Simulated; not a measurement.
# Sc3TiSe: one candidate of a structure search, part 3 of 3

The task: take a trial cell of Sc3TiSe to zero force and stress.

DFT PBE, scalar-relativistic, plane waves, PAW. Earlier steps stand in the parts before.

### 4 Relaxation on the finer mesh

The end of the coarse run is made exact in the group found at a tolerance of 0.06 Å and reduced to its primitive cell. The moments had died out, so spin is switched off.

Input file input.yaml:

```yaml
crystal:
  lattice:
    - [6.0429310876, 0.0, 0.0]
    - [-3.0214655438, 5.2333318352, 0.0]
    - [0.0, 0.0, 4.711079474]
  atoms:
    - { symbol: Sc, position: [0.5, 0.0, 0.0] }
    - { symbol: Sc, position: [0.0, 0.5, 0.0] }
    - { symbol: Sc, position: [0.5, 0.5, 0.0] }
    - { symbol: Ti, position: [0.0, 0.0, 0.0] }
    - { symbol: Se, position: [0.0, 0.0, 0.5] }
basis:
  ecutwfc: 420
kpoints:
  mp_grid: { grid: [6, 6, 8] }
hamiltonian:
  xc: pbe
scf:
  occupations: { method: gaussian, width: 0.1 }
output:
  forces: true
  stress: true
  eigenvalues: true
  write_density: true
  write_potential: true
  elf: true
  volumetric_format: npy
relax:
  adjacent_minimum: "off"
  f_tol: 0.01
  max_steps: 80
  cell: { stress_tol: 0.05 }
```

The run is started by

```
$ dft run input.yaml --threads 1 --pin off --max-ram 2560MiB --backend cpu --events-out ev --progress --plain --runs-dir out
```

Output:

```text
Warning: RAYON_NUM_THREADS=1 ignored (pool sized by the plan → 1); use --threads N
Engine: dft, x86_64-unknown-linux-gnu
Pseudopotentials: kind: paw
Pseudopotential: Sc, paw, valence charge 11, recommended cutoff 420 eV (normal), Sc.paw
Pseudopotential: Ti, paw, valence charge 12, recommended cutoff 420 eV (normal), Ti.paw
Pseudopotential: Se, paw, valence charge 16, recommended cutoff 420 eV (normal), Se.paw
Functional definition: PBE
  parameter kappa = 0.804
  parameter beta = 0.06672455060314922
  exchange = pbe_x(kappa = kappa, mu = beta*pi^2/3)
  correlation = pbe_c(beta = beta)
Crystal: 5 atoms, lattice volume = 148.986 Å³
Basis set: ecut = 420 eV, 2901 PW (Γ), exchange–correlation on 90×90×64 points (8 copies of the dense FFT grid, shifted against one another)
Bands: 37, of which v1, the nominal top of the filled ones, is band 31 counted from 1 (30 counted from 0)
Symmetry: 24 space group operations
Space group: P6/mmm (ITA 191), of the structure as read, at distance tolerance 5.3e-5 Å
k-points: 35 of 288
Non-local potential: Sc, projectors of the file, l = 0: 3, l = 1: 2, l = 2: 3, l = 3: 1
Non-local potential: Ti, projectors of the file, l = 0: 3, l = 1: 2, l = 2: 3, l = 3: 1
Non-local potential: Se, projectors of the file, l = 0: 2, l = 1: 2, l = 2: 3, l = 3: 1
PAW form: soft (Blöchl's): semilocal exchange-correlation on the pseudo side does not see the compensation charge
PAW one-centre angular grid: Sc, 590 points (default); XC on 64 Gauss nodes
PAW one-centre angular grid: Ti, 590 points (default); XC on 64 Gauss nodes
PAW one-centre angular grid: Se, 590 points (default); XC on 64 Gauss nodes
Initial density: superposition of atomic densities (neutral atoms: chi_scale 0, normalization atom), corrected by the library's trained network
Initial wavefunctions: pseudopotential atomic-orbital guess
Functional: x = pbe(κ = 0.804, μ = 0.2195149727645171), c = pbe(β = 0.06672455060314922)
SCF iter   1: F=—  HF=-14374.046165 eV  |F-HF|=—  |Δ(HF+E_count)|=         —  Δρ=8.59e-3  dr2=2.05e-1  ethr=1.77e-3  ⟨swp⟩=5.6  Hψ=4771  notcnv=0
preconditioner: auto → LDOS  [metal: Δε(μ)=0.021 eV  Ē_g=3.902 eV  σ=0.100 eV  W_gap=0.12  n_scr=26 (ndim 8)  ℏωp=13.3 eV  f_vac=0.028  D(μ)=8.84/eV (n_scr^D=82)  β→1.0]
SCF iter   2: F=—  HF=-14374.025847 eV  |F-HF|=—  |Δ(HF+E_count)|=   2.03e-2  Δρ=4.50e-3  dr2=2.49e-2  ethr=3.37e-4  ⟨swp⟩=2.3  Hψ=2885  notcnv=0  defer=5
SCF iter   3: F=—  HF=-14374.019327 eV  |F-HF|=—  |Δ(HF+E_count)|=   6.52e-3  Δρ=8.22e-4  dr2=1.64e-3  ethr=4.08e-5  ⟨swp⟩=2.0  Hψ=2362  notcnv=0  defer=5
SCF iter   4: F=—  HF=-14374.019112 eV  |F-HF|=—  |Δ(HF+E_count)|=   2.15e-4  Δρ=2.43e-4  dr2=1.92e-4  ethr=2.69e-6  ⟨swp⟩=2.0  Hψ=2207  notcnv=0  defer=5
SCF iter   5: F=—  HF=-14374.019101 eV  |F-HF|=—  |Δ(HF+E_count)|=   1.10e-5  Δρ=8.41e-5  dr2=1.10e-5  ethr=3.16e-7  ⟨swp⟩=2.0  Hψ=2185  notcnv=0  defer=5
SCF iter   6: F=—  HF=-14374.019061 eV  |F-HF|=—  |Δ(HF+E_count)|=   4.00e-5  Δρ=2.42e-5  dr2=1.05e-6  ethr=1.81e-8  ⟨swp⟩=2.0  Hψ=1696  notcnv=0  defer=2
SCF iter   7: F=-14374.019062 eV  HF=-14374.019062 eV  |F-HF|=1.08e-7  |Δ(HF+E_count)|=   1.25e-6  Δρ=7.29e-6  dr2=8.28e-8  ethr=1.64e-10  ⟨swp⟩=10.8  Hψ=8593  notcnv=0
SCF 1 converged in 7 iterations: F = -14374.019062 eV  dr2 = 8.28e-8
relax step   1: F+E_penalty+E_count = -14374.01906222 eV  Δ(F+E_penalty+E_count) = +0.000e0 eV  max|allowed force component| = 5.554e-29 eV/Å  Δτ_max = 0.0000 Å  P = +0.276 GPa  Ω = 148.986 Å³  (7 SCF iters, dr2 threshold 1.00e-7 eV, accepted)
Crystal: 5 atoms, lattice volume = 149.943 Å³
Basis set: ecut = 420 eV, 2925 PW (Γ), exchange–correlation on 90×90×64 points (8 copies of the dense FFT grid, shifted against one another)
Initial density: handed on by an earlier stage of this run
Initial wavefunctions: those handed on with the density
iter 1 solved again at ethr=4.63e-6 eV; its pass at ethr=3.10e-3 eV (dr2=2.83e-3 eV) is discarded
SCF iter   1: F=—  HF=-14374.020475 eV  |F-HF|=—  |Δ(HF+E_count)|=         —  Δρ=7.95e-4  dr2=2.70e-3  ethr=4.63e-6  ⟨swp⟩=2.5  Hψ=5677  notcnv=0
preconditioner: auto → LDOS  [metal: Δε(μ)=0.006 eV  Ē_g=2.736 eV  σ=0.100 eV  W_gap=0.04  n_scr=26 (ndim 8)  ℏωp=12.5 eV  f_vac=0.028  D(μ)=9.95/eV (n_scr^D=118)  β→1.0]
SCF iter   2: F=—  HF=-14374.019989 eV  |F-HF|=—  |Δ(HF+E_count)|=   4.86e-4  Δρ=4.80e-4  dr2=4.17e-4  ethr=4.43e-6  ⟨swp⟩=2.0  Hψ=1635  notcnv=0
SCF iter   3: F=—  HF=-14374.019899 eV  |F-HF|=—  |Δ(HF+E_count)|=   9.06e-5  Δρ=1.48e-4  dr2=8.65e-5  ethr=6.84e-7  ⟨swp⟩=2.0  Hψ=2216  notcnv=0
SCF iter   4: F=—  HF=-14374.019890 eV  |F-HF|=—  |Δ(HF+E_count)|=   8.39e-6  Δρ=5.00e-5  dr2=8.50e-6  ethr=1.42e-7  ⟨swp⟩=2.0  Hψ=2148  notcnv=0
SCF iter   5: F=-14374.019888 eV  HF=-14374.019888 eV  |F-HF|=1.82e-7  |Δ(HF+E_count)|=   1.87e-6  Δρ=1.44e-5  dr2=2.99e-7  ethr=7.27e-10  ⟨swp⟩=8.0  Hψ=8873  notcnv=0
SCF 2 converged in 5 iterations: F = -14374.019888 eV  dr2 = 2.99e-7
relax step   2: F+E_penalty+E_count = -14374.01988846 eV  Δ(F+E_penalty+E_count) = -8.262e-4 eV  max|allowed force component| = 1.599e-29 eV/Å  Δτ_max = 0.0000 Å  P = +0.021 GPa  Ω = 149.943 Å³  energy of the carried Pulay correction = -1.075e-4 eV  (5 SCF iters, dr2 threshold 4.43e-7 eV, accepted)
Crystal: 5 atoms, lattice volume = 150.008 Å³
iter 1 solved again at ethr=1.39e-8 eV; its pass at ethr=3.10e-3 eV (dr2=8.46e-6 eV) is discarded
SCF iter   1: F=—  HF=-14374.019940 eV  |F-HF|=—  |Δ(HF+E_count)|=         —  Δρ=6.09e-5  dr2=9.56e-6  ethr=1.39e-8  ⟨swp⟩=2.5  Hψ=6207  notcnv=0
preconditioner: auto → LDOS  [metal: Δε(μ)=0.010 eV  Ē_g=2.727 eV  σ=0.100 eV  W_gap=0.06  n_scr=26 (ndim 8)  ℏωp=12.5 eV  f_vac=0.027  D(μ)=10.06/eV (n_scr^D=118)  β→1.0]
SCF iter   2: F=—  HF=-14374.019895 eV  |F-HF|=—  |Δ(HF+E_count)|=   4.54e-5  Δρ=3.28e-5  dr2=1.48e-6  ethr=1.39e-8  ⟨swp⟩=2.0  Hψ=2375  notcnv=0
SCF iter   3: F=—  HF=-14374.019895 eV  |F-HF|=—  |Δ(HF+E_count)|=   1.54e-7  Δρ=1.04e-5  dr2=3.18e-7  ethr=2.43e-9  ⟨swp⟩=2.0  Hψ=2363  notcnv=0
SCF iter   4: F=—  HF=-14374.019895 eV  |F-HF|=—  |Δ(HF+E_count)|=   9.20e-9  Δρ=3.50e-6  dr2=2.42e-8  ethr=5.21e-10  ⟨swp⟩=2.0  Hψ=2201  notcnv=0
SCF iter   5: F=-14374.019895 eV  HF=-14374.019895 eV  |F-HF|=7.09e-11  |Δ(HF+E_count)|=   4.33e-9  Δρ=8.94e-7  dr2=1.92e-9  ethr=1.70e-11  ⟨swp⟩=7.6  Hψ=7306  notcnv=0
SCF 3 converged in 5 iterations: F = -14374.019895 eV  dr2 = 1.92e-9
relax step   3: F+E_penalty+E_count = -14374.01989465 eV  Δ(F+E_penalty+E_count) = -6.193e-6 eV  max|allowed force component| = 8.415e-30 eV/Å  Δτ_max = 0.0000 Å  P = -0.000 GPa  Ω = 150.008 Å³  energy of the carried Pulay correction = -1.161e-4 eV  (5 SCF iters, dr2 threshold 1.04e-8 eV, accepted)
Initial wavefunctions: pseudopotential atomic-orbital guess (no wavefunctions were taken with the density)
iter 1 solved again at ethr=1.20e-6 eV; its pass at ethr=3.10e-3 eV (dr2=7.34e-4 eV) is discarded
SCF iter   1: F=—  HF=-14374.019383 eV  |F-HF|=—  |Δ(HF+E_count)|=         —  Δρ=1.57e-4  dr2=1.44e-6  ethr=1.20e-6  ⟨swp⟩=3.6  Hψ=7943  notcnv=0
eigensolver tolerance schedule: the retry pair's looser diagonalisation over-reported the residual by 507.29 of it (diagonalisation noise at 0.25 of the residual, at the tolerance the schedule requests for it); recorded, not acted on — ethr = c·dr2/N_el stays at c = 1.0e-1
preconditioner: auto → LDOS  [metal: Δε(μ)=0.011 eV  Ē_g=2.727 eV  σ=0.100 eV  W_gap=0.06  n_scr=26 (ndim 8)  ℏωp=12.5 eV  f_vac=0.027  D(μ)=10.06/eV (n_scr^D=118)  β→1.0]
SCF iter   2: F=—  HF=-14374.020010 eV  |F-HF|=—  |Δ(HF+E_count)|=   6.26e-4  Δρ=9.29e-6  dr2=3.80e-7  ethr=2.37e-9  ⟨swp⟩=2.4  Hψ=2215  notcnv=0
SCF iter   3: F=—  HF=-14374.020010 eV  |F-HF|=—  |Δ(HF+E_count)|=   1.31e-7  Δρ=4.61e-6  dr2=6.67e-8  ethr=6.23e-10  ⟨swp⟩=2.0  Hψ=1533  notcnv=0
SCF iter   4: F=—  HF=-14374.020010 eV  |F-HF|=—  |Δ(HF+E_count)|=   9.07e-8  Δρ=1.86e-6  dr2=1.16e-8  ethr=1.09e-10  ⟨swp⟩=2.0  Hψ=1516  notcnv=0
SCF iter   5: F=—  HF=-14374.020010 eV  |F-HF|=—  |Δ(HF+E_count)|=  3.47e-10  Δρ=5.86e-7  dr2=1.04e-9  ethr=1.90e-11  ⟨swp⟩=2.0  Hψ=2236  notcnv=0
SCF iter   6: F=-14374.020010 eV  HF=-14374.020010 eV  |F-HF|=3.27e-11  |Δ(HF+E_count)|=  2.00e-11  Δρ=1.78e-7  dr2=4.79e-11  ethr=1.00e-12  ⟨swp⟩=5.6  Hψ=6872  notcnv=0
SCF 4 converged in 6 iterations: F = -14374.020010 eV  dr2 = 4.79e-11
relax step   4: F+E_penalty+E_count = -14374.02000974 eV  Δ(F+E_penalty+E_count) = -1.151e-4 eV  max|allowed force component| = 1.031e-29 eV/Å  Δτ_max = 0.0000 Å  P = -0.000 GPa  Ω = 150.008 Å³  stress off target by 1.69e-3 GPa  SCF on the basis re-selected at this cell (its energy is not comparable with the rows above)  (6 SCF iters)
basis re-selected at this cell: Δ(F+E_penalty+E_count) = -1.151e-4 eV, ΔP = -0.000 GPa vs the last step (what re-selecting the basis moved, of the pressure what is left beyond the Pulay correction that the steps carried, after the strain that the cell walked since its last selection, with what the two solves' SCF thresholds leave and, on support functions, any second-order correction that the steps lacked; it is no measure of the basis error at this ecutwfc). This SCF's stress stands 1.69e-3 GPa from its target on what of the cell is left free (relax.cell.stress_tol is 5.00e-2 GPa) and its largest allowed force component is 1.03e-29 eV/Å (relax.f_tol is 1.00e-2 eV/Å): within both
SCF converged after 6 iterations
Free energy (F): -14374.020010 eV
Harris-Foulkes:  -14374.020010 eV  (|F-HF|=3.27e-11)
Internal energy: -14373.969720 eV  (E = F + TS)
E sigma→0 (E₀):  -14373.994865 eV
Entropy (-TS):   -0.050290 eV (-10.058 meV/atom)
Fermi energy:    7.108084 eV
--- Per-component energies (eV) ---
  E_band       = -1232.100875
  E_kinetic    = 1171.986414
  E_local      = -7528.668023  (includes V_loc(G=0)·N_el)
  E_nonlocal   = -331.976027
  E_hartree    = 3181.902514
  E_xc         = -511.299882
  E_vxc        = -603.116645  (∫ρ·V_xc dr)
  E_paw        = -5827.850236  (= ΣΔE_a)
  E_vpaw       = -304.131378  (= ΣTr[D̂ρ^β])
  E_aug_tail   = -0.000476  (compensation charges beyond the density's cutoff)
  E_ewald      = -4528.064003
  E_smearing   = -0.050290  (= −TS)
  E_closure    = 0.000000  (closes the sum)
  Σ components = -14374.020010   (vs F -14374.020010, Δ=0.00e0)
--- Forces (eV/Å), atoms counted from 1 ---
  atom   1  Sc    -0.00000000     0.00000000     0.00000000
  atom   2  Sc     0.00000000     0.00000000     0.00000000
  atom   3  Sc     0.00000000    -0.00000000     0.00000000
  atom   4  Ti     0.00000000    -0.00000000     0.00000000
  atom   5  Se     0.00000000     0.00000000     0.00000000
  max |Σ_I F_I| component: 1.16e-29 eV/Å
--- Stress (GPa, compression-positive) ---
       -0.001410       0.000000       0.000000
        0.000000      -0.001410       0.000000
        0.000000       0.000000       0.001692
  P = ⅓ Tr σ = -0.0004 GPa (-0.004 kbar)
--- Band table (eV; the first three rows and the last of 35) ---
  k-point 0: bands = ["-49.5108", "-42.7611", "-42.6893", "-42.6893", "-41.2047", "-41.2047", "-41.1386", "-41.1386", "-41.1365", "-25.8709", "-25.8290", "-25.8290", "-21.5776", "-21.5614", "-21.4942", "-21.4942", "-21.4211", "-21.4211", "-21.1649", "-21.0357", "-21.0357", "-6.4230", "3.3233", "4.0196", "4.0196", "4.0632", "5.6625", "5.6625", "5.7395", "6.6349", "6.6349", "6.9429", "7.0795", "8.3488", "8.3907", "8.3907", "8.4606"]
  k-point 1: bands = ["-49.5106", "-42.7611", "-42.6893", "-42.6893", "-41.2047", "-41.2047", "-41.1386", "-41.1386", "-41.1371", "-25.8711", "-25.8289", "-25.8289", "-21.5775", "-21.5619", "-21.4946", "-21.4946", "-21.4211", "-21.4211", "-21.1649", "-21.0356", "-21.0356", "-6.3616", "3.1595", "3.8978", "3.9177", "3.9177", "5.6853", "5.6853", "5.7768", "6.8462", "6.8462", "6.9571", "6.9613", "8.4577", "8.4577", "8.4847", "8.4847"]
  k-point 2: bands = ["-49.5102", "-42.7611", "-42.6893", "-42.6893", "-41.2047", "-41.2047", "-41.1386", "-41.1386", "-41.1386", "-25.8716", "-25.8286", "-25.8286", "-21.5774", "-21.5630", "-21.4954", "-21.4954", "-21.4210", "-21.4210", "-21.1649", "-21.0356", "-21.0356", "-6.2056", "2.5198", "3.7103", "3.7103", "3.9346", "5.7399", "5.7399", "5.8276", "6.7465", "6.9532", "7.3686", "7.3686", "8.4643", "8.4643", "8.7472", "8.7472"]
  k-point 34: bands = ["-49.5096", "-42.7255", "-42.7255", "-42.6893", "-41.2047", "-41.2047", "-41.1408", "-41.1387", "-41.1387", "-25.8722", "-25.8232", "-25.8232", "-21.5308", "-21.5308", "-21.4965", "-21.3813", "-21.3813", "-21.3770", "-21.2266", "-21.2266", "-21.0943", "-5.9593", "1.9011", "3.4160", "3.4160", "5.5256", "5.5256", "6.0231", "7.0759", "7.0759", "7.2477", "7.2477", "7.3444", "7.3444", "7.4925", "7.6277", "8.9325"]
--- Relaxed structure (3 steps of the walk, 3 accepted, 1 SCFs on fresh bases) ---
  F+E_penalty+E_count = -14374.02000974 eV   max|allowed force component| = 1.031e-29 eV/Å   (the final SCF, on the basis selected at the relaxed cell)
  cell:  # Å, volume = 150.0081 Å³
    - [6.054480517220604, -4.390722679939312e-34, 8.23260502488621e-35]
    - [-3.027240258610302, 5.24333393463099, 1.4896084396556573e-34]
    - [-4.991896811440839e-35, 1.7115074782082882e-34, 4.725311307243819]
  atoms:
    - { symbol: Sc, position: [0.5, 4.6624461891363846e-36, 1.49044812927982e-37] }
    - { symbol: Sc, position: [-1.3451332600115943e-70, 0.5, 8.94268877567884e-37] }
    - { symbol: Sc, position: [0.5, 0.5, 7.8780829690504e-37] }
    - { symbol: Ti, position: [1.6592007308099973e-35, -1.7825590774498817e-36, -2.618930284305947e-36] }
    - { symbol: Se, position: [8.744394604283836e-35, -3.507616249175577e-36, 0.5] }
```

It took 31 s on 1 thread of Intel Xeon Platinum 8488C (Sapphire Rapids), shared host; peak memory 0.59 GiB.

Relaxation path:

| step | energy from step 1 (eV/cell) | largest force component (eV/Å) | pressure (GPa) | volume (Å³) |
| --- | --- | --- | --- | --- |
| 1 | 0.0000 | 0.0000 | 0.28 | 148.99 |
| 2 | -0.0008 | 0.0000 | 0.02 | 149.94 |
| 3 | -0.0008 | 0.0000 | 0.00 | 150.01 |
| 4 | -0.0009 | 0.0000 | 0.00 | 150.01 |

Step 1 is the start. Step 4 repeats the geometry before it on a plane-wave basis chosen anew for that cell, so its energy need not be comparable with the rows above.

|  | before | after | change |
| --- | --- | --- | --- |
| a (Å) | 6.043 | 6.054 | +0.2 % |
| b (Å) | 6.043 | 6.054 | +0.2 % |
| c (Å) | 4.711 | 4.725 | +0.3 % |
| volume (Å³/atom) | 29.80 | 30.00 | +0.7 % |
| shortest distance (Å) | 2.356 | 2.363 | +0.3 % |
| space group (0.01 Å) | P6/mmm | P6/mmm | same |

Forces and stress were held to the start's 24 operations: a distortion of lower symmetry was not tested.

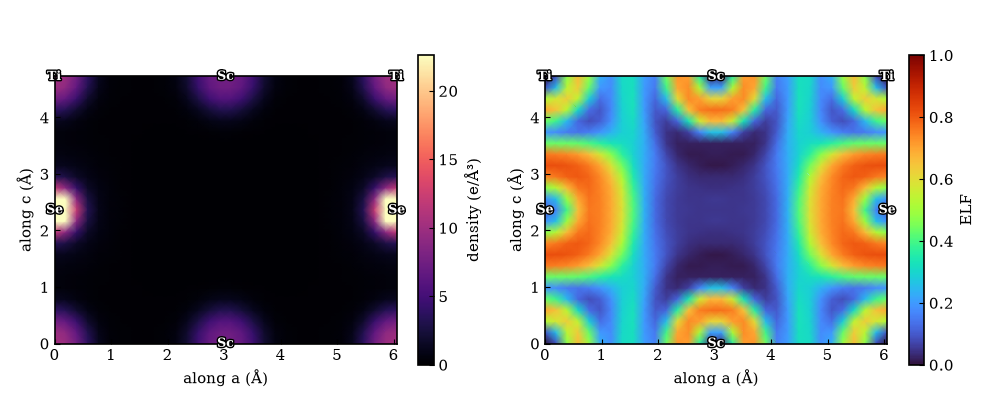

Density (left) and ELF (right) in a lattice plane of the grid's cell (edges 6.05 and 4.73 Å, at 0.000 of the third edge), which holds Sc and Ti and Se. Only atoms in the plane are labelled; the density scale stops at 22.61 e/Å³. Both are smooth fields of the valence electrons: close to the nuclei they are not physical.

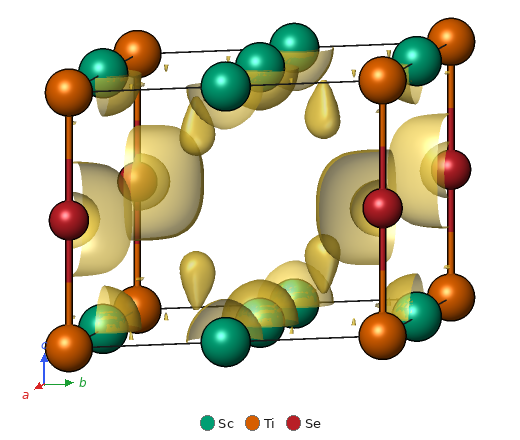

Surface of ELF = 0.67, drawn in one cell.

The highest ELF values outside the cores: 0.82 in the shell around Se, 0.8 Å from Se; 0.73 between the atoms, 2.0 Å from Sc.

### 5 Outcome

The summary covers parts 1 to 3. Changes of volume or cell count from the first structure of part 1.

| quantity | value |
| --- | --- |
| symmetry at the end (tolerance 0.05 Å) | space group P6/mmm (No. 191) |
| conventional cell | a = 6.054 Å, b = 6.054 Å, c = 4.725 Å, α = 90.00°, β = 90.00°, γ = 120.00° |
| volume | 30.00 Å³/atom |
| energy over the elements | +0.44 eV/atom |
| gap on the mesh | none (metal) |

**Reading.** The symmetry goes from space group P-62m (No. 189) to space group P6/mmm (No. 191), and the volume per atom grows by 53.1 % from the first guess. The formation energy is positive, so the separate elements lie lower. No finished test with a distortion of lower symmetry is shown, so the end may be a saddle point. A spin-polarised run here lost its starting moments, which speaks against magnetism, though one start doesn't rule it out. Other magnetic orders were not searched.
